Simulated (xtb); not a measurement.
## Run report: CH6Se2Si, frequency calculation (part 1 of 2)

- system: CH6Se2Si, SMILES C[Se][Se][SiH3]
- method: GFN2-xTB (xtb 6.7.1 later snapshot)

The geometry was optimised with GFN2-xTB.

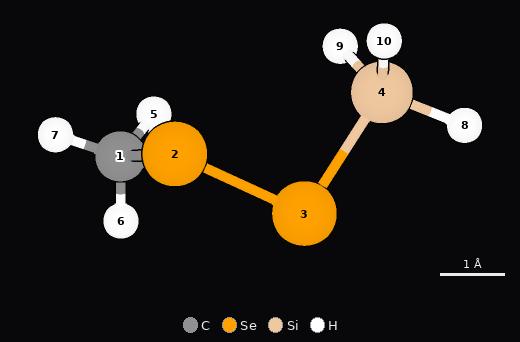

**Figure 1.** The input geometry (ball-and-stick view, seen at a tilt; atoms are numbered from 1 in the order of the input). Bond lengths as drawn: C–H 1.09 Å, C–Se 1.97 Å, H–Si 1.46 Å, Se–Se 2.31 Å and Se–Si 2.31 Å.

Results in brief:

- outcome: converged
- electrons treated: 26
- total energy: −13.328615 hartree
- dispersion energy: −0.007692 hartree
- basis functions: 40
- HOMO: −10.00 eV
- LUMO: −6.93 eV
- zero-point energy: 0.060849 hartree
- dipole moment: 3.12 D
- wavenumbers, lowest and highest: 41 and 3031 cm⁻¹
- hardware: 1 thread of Arm Neoverse V1, 24 GiB of memory available, shared host
- wall time: 2.1 s
- peak memory: 0.076 GiB

The input (mol.xyz):
```
10

C     -0.79098     1.91700     0.51521
Se    -1.45171     0.13341     1.01000
Se    -1.03459    -0.99119    -0.96813
Si     1.06205    -1.84044    -0.51851
H      0.28240     1.87626     0.34747
H     -1.30569     2.25169    -0.38142
H     -1.01588     2.57814     1.34732
H      1.41049    -2.53652    -1.74812
H      1.96089    -0.72064    -0.24297
H      0.96620    -2.71891     0.64228
```

Command:
```bash
xtb --hess --raman --chrg 0 --ptb -P 1 -- mol.xyz | tee out.txt
```

The program's output:
```
* xtb version 6.7.1
   ID    Z sym.   atoms
    1    6 C      1
    2   34 Se     2, 3
    3   14 Si     4
    4    1 H      5-10

           -------------------------------------------------
          |                Calculation Setup                |
           -------------------------------------------------

          program call               : xtb --hess --raman --chrg 0 --ptb -P 1 -- mol.xyz
          coordinate file            : mol.xyz
          omp threads                :                     1

           -------------------------------------------------
          |                 G F N 2 - x T B                 |
           -------------------------------------------------

      * Hamiltonian:
        H0-scaling (s, p, d)           1.850000    2.230000    2.230000
        zeta-weighting                 0.500000
      * Dispersion:
        s8                             2.700000
        a1                             0.520000
        a2                             5.000000
        s9                             5.000000
      * Repulsion:
        kExp                           1.500000    1.000000
        rExp                           1.000000
      * Coulomb:
        alpha                          2.000000
        third order                    shell-resolved
        anisotropic                    true
        a3                             3.000000
        a5                             4.000000
        cn-shift                       1.200000
        cn-exp                         4.000000
        max-rad                        5.000000

          ...................................................
          :                      SETUP                      :
          :.................................................:
          :  # basis functions                  40          :
          :  # atomic orbitals                  37          :
          :  # shells                           17          :
          :  # electrons                        26          :
          :  max. iterations                   250          :
          :  Hamiltonian                  GFN2-xTB          :
          :  restarted?                      false          :
          :  GBSA solvation                  false          :
          :  PC potential                    false          :
          :  electronic temp.          300.0000000     K    :
          :  accuracy                    1.0000000          :
          :  -> integral cutoff          0.2500000E+02      :
          :  -> integral neglect         0.1000000E-07      :
          :  -> SCF convergence          0.1000000E-05 Eh   :
          :  -> wf. convergence          0.1000000E-03 e    :
          :  Broyden damping             0.4000000          :
          :  net charge                          0          :
          :  unpaired electrons                  0          :
          ...................................................

 iter      E             dE          RMSdq      gap      omega  full diag
   1    -13.2860808 -0.132861E+02  0.928E+00    3.15       0.0  T
   2    -13.4120691 -0.125988E+00  0.365E+00    3.03       1.0  T
   3    -13.4184851 -0.641598E-02  0.244E+00    3.09       1.0  T
   4    -13.4201800 -0.169487E-02  0.105E+00    3.07       1.0  T
   5    -13.4197035  0.476420E-03  0.865E-01    3.08       1.0  T
   6    -13.4202455 -0.541996E-03  0.245E-01    3.07       1.0  T
   7    -13.4203087 -0.631235E-04  0.780E-02    3.07       1.0  T
   8    -13.4203171 -0.839503E-05  0.695E-02    3.07       1.0  T
   9    -13.4203193 -0.220164E-05  0.350E-02    3.07       1.0  T
  10    -13.4203200 -0.787835E-06  0.110E-02    3.07       2.9  T
  11    -13.4203201 -0.940405E-07  0.564E-03    3.07       5.6  T
  12    -13.4203202 -0.173180E-07  0.167E-03    3.07      19.0  T
  13    -13.4203202 -0.179440E-08  0.583E-04    3.07      54.3  T
  14    -13.4203202 -0.227885E-09  0.199E-04    3.07     158.7  T

   *** convergence criteria satisfied after 14 iterations ***

         #    Occupation            Energy/Eh            Energy/eV
      -------------------------------------------------------------
         1        2.0000           -0.7721898             -21.0124
       ...           ...                  ...                  ...
         7        2.0000           -0.4656732             -12.6716
         8        2.0000           -0.4592315             -12.4963
         9        2.0000           -0.4572563             -12.4426
        10        2.0000           -0.4320315             -11.7562
        11        2.0000           -0.4191945             -11.4069
        12        2.0000           -0.3798061             -10.3350
        13        2.0000           -0.3676234             -10.0035 (HOMO)
        14                         -0.2546926              -6.9305 (LUMO)
        15                         -0.2207942              -6.0081
        16                         -0.2105022              -5.7281
        17                         -0.2009752              -5.4688
        18                         -0.1941964              -5.2844
       ...                                ...                  ...
        37                          1.1654689              31.7140
      -------------------------------------------------------------
                  HL-Gap            0.1129308 Eh            3.0730 eV
             Fermi-level           -0.3111580 Eh           -8.4670 eV

 SCC (total)                   0 d,  0 h,  0 min,  0.008 sec
 SCC setup                      ...        0 min,  0.000 sec (  0.915%)
 Dispersion                     ...        0 min,  0.000 sec (  0.517%)
 classical contributions        ...        0 min,  0.000 sec (  0.107%)
 integral evaluation            ...        0 min,  0.001 sec ( 12.803%)
 iterations                     ...        0 min,  0.005 sec ( 61.965%)
 molecular gradient             ...        0 min,  0.002 sec ( 22.500%)
 printout                       ...        0 min,  0.000 sec (  1.007%)

         :::::::::::::::::::::::::::::::::::::::::::::::::::::
         ::                     SUMMARY                     ::
         :::::::::::::::::::::::::::::::::::::::::::::::::::::
         :: total energy             -13.328615457190 Eh    ::
         :: gradient norm              0.000057237522 Eh/a0 ::
         :: HOMO-LUMO gap              3.073004521378 eV    ::
         ::.................................................::
         :: SCC energy               -13.420312945793 Eh    ::
         :: -> isotropic ES            0.019073451370 Eh    ::
         :: -> anisotropic ES          0.000279898238 Eh    ::
         :: -> anisotropic XC          0.004527672173 Eh    ::
         :: -> dispersion             -0.007691710130 Eh    ::
         :: repulsion energy           0.091697488603 Eh    ::
         :: add. restraining           0.000000000000 Eh    ::
         :: total charge               0.000000000000 e     ::
         :::::::::::::::::::::::::::::::::::::::::::::::::::::

           -------------------------------------------------
          |                Numerical Hessian                |
           -------------------------------------------------
step length          :   0.00500
SCC accuracy         :   0.30000
Hessian scale factor :   1.00000
frozen atoms in %    :   0.00000    0
RMS gradient         :   0.00006
estimated CPU  time      0.01 min
Hessian matrix computed using GFN2-xTB.

           -------------------------------------------------
          |                      P T B                      |
           -------------------------------------------------

                              @@@ @

Calculating vibrational intensities using PTB ...
estimated CPU  time      0.03 min
... done.

writing file <hessian>, containing the non-mass-weighted Hessian matrix in atomic units (Eₕ/Bohr²).

 projected vibrational frequencies (cm⁻¹)
eigval :       -0.00    -0.00    -0.00    -0.00    -0.00     0.00
eigval :       41.10    70.20    83.90   119.94   155.88   263.66
eigval :      343.42   504.58   517.05   549.01   727.79   743.50
eigval :      768.42   859.40   873.81  1277.05  1427.16  1431.57
eigval :     2268.16  2297.02  2330.66  3006.53  3019.01  3031.03
           -------------------------------------------------
          |                Property Printout                |
           -------------------------------------------------

    * Orbital Energies and Occupations

         #    Occupation            Energy/Eh            Energy/eV
      -------------------------------------------------------------
         1        2.0000           -0.7721894             -21.0123
         2        2.0000           -0.7468581             -20.3230
         3        2.0000           -0.7016785             -19.0936
         4        2.0000           -0.6049594             -16.4618
         5        2.0000           -0.5043214             -13.7233
         6        2.0000           -0.5025769             -13.6758
         7        2.0000           -0.4656732             -12.6716
         8        2.0000           -0.4592307             -12.4963
         9        2.0000           -0.4572558             -12.4426
        10        2.0000           -0.4320315             -11.7562
        11        2.0000           -0.4191944             -11.4069
        12        2.0000           -0.3798061             -10.3351
        13        2.0000           -0.3676233             -10.0035 (HOMO)
        14                         -0.2546925              -6.9305 (LUMO)
        15                         -0.2207933              -6.0081
        16                         -0.2105014              -5.7280
        17                         -0.2009742              -5.4688
        18                         -0.1941963              -5.2843
        19                         -0.1103312              -3.0023
        20                         -0.1080564              -2.9404
        21                         -0.0876210              -2.3843
        22                          0.0231441               0.6298
        23                          0.0462572               1.2587
        24                          0.0536441               1.4597
       ...                                ...                  ...
        37                          1.1654688              31.7140
      -------------------------------------------------------------
                  HL-Gap            0.1129308 Eh            3.0730 eV
             Fermi-level           -0.3111579 Eh           -8.4670 eV

     #   Z          covCN         q      C6AA      α(0)
     1   6          3.741    -0.067    21.868     6.672
     2  34          1.939    -0.130   240.110    27.001
     3  34          1.838    -0.299   245.927    27.327
     4  14          3.633     0.486    98.043    18.994
     5   1          0.925     0.057     2.236     2.338
     6   1          0.925     0.067     2.123     2.279
     7   1          0.925     0.064     2.156     2.296
     8   1          0.920    -0.065     4.467     3.305
     9   1          0.919    -0.060     4.346     3.261
    10   1          0.919    -0.053     4.155     3.188

 Mol. C6AA /au·bohr⁶  :       3161.232810
 Mol. C8AA /au·bohr⁸  :     166282.474376
 Mol. α(0) /au        :         96.660296

Wiberg/Mayer (AO) data.
largest (>0.10) Wiberg bond orders for each atom

 ---------------------------------------------------------------------------
     #   Z sym  total        # sym  WBO       # sym  WBO       # sym  WBO
```
